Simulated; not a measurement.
# Changing one interface of TiC/SiC/NbC, part 2 of 8

The clean TiC/SiC/NbC junction against two with a changed interface. The lower electrode is TiC rock salt(111), the upper one NbC rock salt(111); the barrier is SiC wurtzite(0001) (whole bilayers). In the first transport cell, after relaxation, the nearest pair of electrode and barrier is Ti–C at 2.09 Å, along the normal, at the lower face and C–Si at 1.87 Å, along the normal, at the upper one. Added layers are forced onto the same net, whatever their own spacing. All share a net of side 3.076 Å, which strains the lower electrode by +0.5 %, the upper one by -3.3 % and the barrier by -0.4 %, against typed lattice constants near PBE's. The first steps treat the bulk electrodes alone.

PBE DFT, plane waves, PAW files (the session's first sound run).

So far: The starting structure; Layer spacing of the electrode, electrode TiC rock salt(111).

**3. The strained electrode, electrode NbC rock salt(111)**

System of this step: NbC. The structure is trigonal, space group R-3m (No. 166). Conventional cell: a = 3.076 Å, b = 3.076 Å, c = 7.976 Å, α = 90.00°, β = 90.00°, γ = 120.00°. Nearest to Nb lie 6 C at 2.22 Å. C has 6 Nb at 2.22 Å nearest. Farther neighbours are not listed.

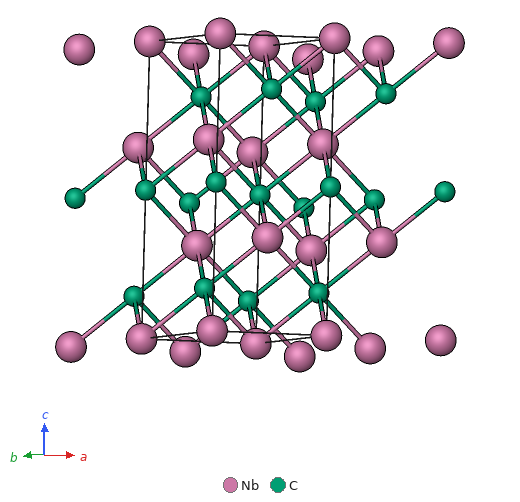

The cell of this step (niobium pink, carbon teal). Bonds to atoms that aren't drawn are left out. 2×2×1 cells are drawn. Some periodic images of atoms are drawn too.

The electrode is held to the junction's net and relaxed along the normal; its spacing is used for the ideal lead layers.

Contents of input.yaml:

```yaml
crystal:
  lattice:
    - [3.076, 0.0, 0.0]
    - [-1.538, 2.663894142, 0.0]
    - [0.0, 0.0, 7.9759473637]
  atoms:
    - { symbol: Nb, position: [0.0, 0.0, 0.0] }
    - { symbol: C, position: [0.3333333333, 0.6666666667, 0.1666666667] }
    - { symbol: Nb, position: [0.6666666667, 0.3333333333, 0.3333333333] }
    - { symbol: C, position: [0.0, 0.0, 0.5] }
    - { symbol: Nb, position: [0.3333333333, 0.6666666667, 0.6666666667] }
    - { symbol: C, position: [0.6666666667, 0.3333333333, 0.8333333333] }
kpoints:
  mp_grid: { grid: [12, 12, 4] }
scf:
  occupations: { method: fermi_dirac, width: 0.1 }
  max_iter: 150
hamiltonian:
  xc: pbe
relax:
  f_tol: 0.01
  max_steps: 40
  cell: { fix: [a, b, angles] }
```

The run is started by

```console
$ dft run input.yaml --threads 4 --pin off --max-ram 12288MiB --backend cpu --events-out ev --progress --plain --runs-dir out
```

Numbers of over 12 decimals in the logs are rounded to 6 here.

The log of the run:

```text
[...]
Crystal: 6 atoms, lattice volume = 65.356 Å³
Basis set: ecut = 420 eV, 1239 PW (Γ), exchange–correlation on 48×48×108 points (8 copies of the dense FFT grid, shifted against one another)
Bands: 32, of which v1, the nominal top of the filled ones, is band 26 counted from 1 (25 counted from 0)
Symmetry: 36 space group operations
[...]
k-points: 69 of 576
[...]
SCF iter   1: F=—  HF=-14412.742748 eV  |F-HF|=—  |Δ(HF+E_count)|=         —  Δρ=3.78e-3  dr2=1.13e-2  ethr=1.77e-3  ⟨swp⟩=5.0  Hψ=8884  notcnv=0
[...]
SCF iter   6: F=-14412.739904 eV  HF=-14412.739904 eV  |F-HF|=5.68e-10  |Δ(HF+E_count)|=   1.41e-8  Δρ=1.85e-6  dr2=2.07e-9  ethr=9.61e-11  ⟨swp⟩=2.0  Hψ=7330  notcnv=0
SCF 1 converged in 6 iterations: F = -14412.739904 eV  dr2 = 2.07e-9
[...]
relax step   1: F+E_penalty+E_count = -14412.73990448 eV  Δ(F+E_penalty+E_count) = +0.000e0 eV  max|allowed force component| = 8.053e-26 eV/Å  Δτ_max = 0.0000 Å  P = +11.451 GPa  Ω = 65.356 Å³  fix = [a, b, alpha, beta, gamma]  reactions: a +18.484, b +18.484 GPa  (6 SCF iters, dr2 threshold 1.00e-7 eV, accepted)
Crystal: 6 atoms, lattice volume = 64.827 Å³
[...]
SCF iter   4: F=-14412.741548 eV  HF=-14412.741548 eV  |F-HF|=4.78e-8  |Δ(HF+E_count)|=   2.10e-6  Δρ=3.25e-5  dr2=4.91e-7  ethr=1.18e-9  ⟨swp⟩=3.0  Hψ=9583  notcnv=0
SCF 2 converged in 4 iterations: F = -14412.741548 eV  dr2 = 4.91e-7
relax step   2: F+E_penalty+E_count = -14412.74154771 eV  Δ(F+E_penalty+E_count) = -1.643e-3 eV  max|allowed force component| = 1.034e-26 eV/Å  Δτ_max = 0.0000 Å  P = +14.285 GPa  Ω = 64.827 Å³  energy of the carried Pulay correction = +8.032e-4 eV  fix = [a, b, alpha, beta, gamma]  reactions: a +20.361, b +20.361 GPa  (4 SCF iters, dr2 threshold 6.00e-7 eV, accepted)
Crystal: 6 atoms, lattice volume = 65.065 Å³
[...]
SCF iter   4: F=-14412.742748 eV  HF=-14412.742748 eV  |F-HF|=3.91e-9  |Δ(HF+E_count)|=   4.24e-7  Δρ=1.37e-5  dr2=7.49e-8  ethr=1.18e-9  ⟨swp⟩=2.8  Hψ=8996  notcnv=0
SCF 3 converged in 4 iterations: F = -14412.742748 eV  dr2 = 7.49e-8
relax step   3: F+E_penalty+E_count = -14412.74274817 eV  Δ(F+E_penalty+E_count) = -1.200e-3 eV  max|allowed force component| = 3.456e-26 eV/Å  Δτ_max = 0.0000 Å  P = +12.998 GPa  Ω = 65.065 Å³  energy of the carried Pulay correction = +4.416e-4 eV  fix = [a, b, alpha, beta, gamma]  reactions: a +19.506, b +19.506 GPa  (4 SCF iters, dr2 threshold 6.00e-7 eV, accepted)
[...]
SCF iter   5: F=-14412.742332 eV  HF=-14412.742332 eV  |F-HF|=3.64e-12  |Δ(HF+E_count)|=  6.00e-11  Δρ=6.79e-8  dr2=1.67e-12  ethr=1.00e-12  ⟨swp⟩=4.0  Hψ=6732  notcnv=0
SCF 4 converged in 5 iterations: F = -14412.742332 eV  dr2 = 1.67e-12
relax step   4: F+E_penalty+E_count = -14412.74233151 eV  Δ(F+E_penalty+E_count) = +4.167e-4 eV  max|allowed force component| = 2.554e-26 eV/Å  Δτ_max = 0.0000 Å  P = +12.990 GPa  Ω = 65.065 Å³  fix = [a, b, alpha, beta, gamma]  reactions: a +19.502, b +19.502 GPa  stress off target by 3.43e-2 GPa on what of the cell is left free  SCF on the basis re-selected at this cell (its energy is not comparable with the rows above)  (5 SCF iters)
basis re-selected at this cell: Δ(F+E_penalty+E_count) = +4.167e-4 eV, ΔP = -0.008 GPa vs the last step (what re-selecting the basis moved, of the pressure what is left beyond the Pulay correction that the steps carried, after the strain that the cell walked since its last selection, with what the two solves' SCF thresholds leave and, on support functions, any second-order correction that the steps lacked; it is no m [...]
SCF converged after 5 iterations
Free energy (F): -14412.742332 eV
[...]
Internal energy: -14412.666735 eV  (E = F + TS)
E sigma→0 (E₀):  -14412.704533 eV
Entropy (-TS):   -0.075597 eV (-12.599 meV/atom)
Fermi energy:    19.408032 eV
[...]
--- Stress (GPa, compression-positive) ---
       19.502166      -0.000000       0.000000
       -0.000000      19.502166      -0.000000
       -0.000000      -0.000000      -0.034330
  P = ⅓ Tr σ = 12.9900 GPa (129.900 kbar)
--- Relaxed structure (3 steps of the walk, 3 accepted, 1 SCFs on fresh bases) ---
[...]
cell:  # Å, volume = 65.0647 Å³
    - [3.076000, 0, 0]
    - [-1.538000, 2.663894, 0]
    - [0, 0, 7.940398]
  atoms:
    - { symbol: Nb, position: [0, 0, 0] }
    - { symbol: C, position: [0.333333, 0.666667, 0.166667] }
    - { symbol: Nb, position: [0.666667, 0.333333, 0.333333] }
    - { symbol: C, position: [0, 0, 0.500000] }
    - { symbol: Nb, position: [0.333333, 0.666667, 0.666667] }
    - { symbol: C, position: [0.666667, 0.333333, 0.833333] }
```

Run time: 6.2 s. Hardware: 4 threads of Arm Neoverse V2, shared host; peak memory 0.43 GiB; 23 s of CPU time.

The steps of the relaxation:

```
step  energy less that of the first step (eV)  largest force component (eV/Å)  pressure (GPa)  volume (Å³)
   1                                   0.0000                          0.0000           11.45        65.36
   2                                  -0.0016                          0.0000           14.28        64.83
   3                                  -0.0028                          0.0000           13.00        65.06
  4*                                  -0.0024                          0.0000           12.99        65.06
```

Relaxation steps marked * repeat the geometry before them on a plane-wave basis chosen anew for their cell, so energy and pressure can jump there.

Forces are held to the 36 operations that the run works with; a distortion that breaks them can't arise in this run.

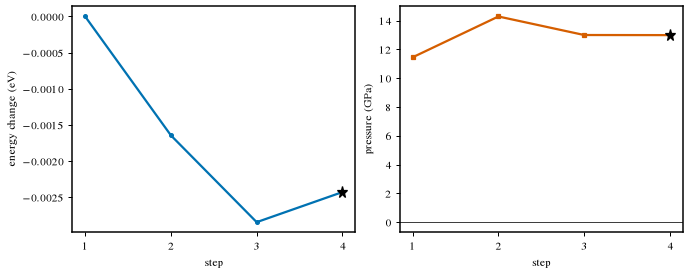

Energy and pressure along the relaxation. Stars mark steps on a basis chosen anew.

```
conventional cell, symmetrised  before  after  change
                         a (Å)   3.076  3.076  -0.0 %
                         b (Å)   3.076  3.076  -0.0 %
                         c (Å)   7.976  7.940  -0.4 %
              volume (Å³/atom)   10.89  10.84  -0.4 %
```

The relaxed structure:

```xyz
6
Lattice="3.0760 0.0000 0.0000 -1.5380 2.6639 0.0000 0.0000 0.0000 7.9404" Properties=species:S:1:pos:R:3 pbc="T T T"
Nb    0.0000    0.0000    0.0000
C     0.0000    1.7759    1.3234
Nb    1.5380    0.8880    2.6468
C     0.0000    0.0000    3.9702
Nb    0.0000    1.7759    5.2936
C     1.5380    0.8880    6.6170
```

Numbers from this step:

```yaml
free_energy: -14412.7423 eV
fermi_energy: 19.41 eV
pressure: 12.99 GPa
```

(Part 2 of 8 ends here.)

[Logs are printed without paths, hosts, clocks, repeated set-up lines and the standing remarks that a program may print on its own settings, such as how far it seeks lower states.]

[Hosts, paths, dates, database ids (printed as entryN), source tags and the programs' standing remarks are cut or masked in the printed files.]
